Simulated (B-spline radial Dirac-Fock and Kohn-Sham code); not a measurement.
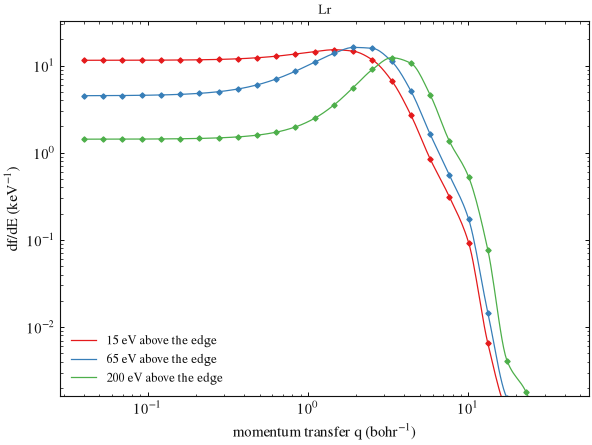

The generalised oscillator strength of one subshell against momentum transfer, at the energies in the key. It refers to atomic Lr, O5 (5d5/2) edge at 162.7 eV (a computed orbital energy). Method: first Born approximation, a Dirac–Hartree–Slater potential with a Latter tail, continuum alone (no white lines) (computed with a B-spline radial code).

What is the optical limit 200 eV above the edge?

Answer. 1.43 keV⁻¹.

Is there a maximum at finite q at 200 eV above the edge?

Answer. Yes, 12.3 keV⁻¹ near q = 3.3 bohr⁻¹.
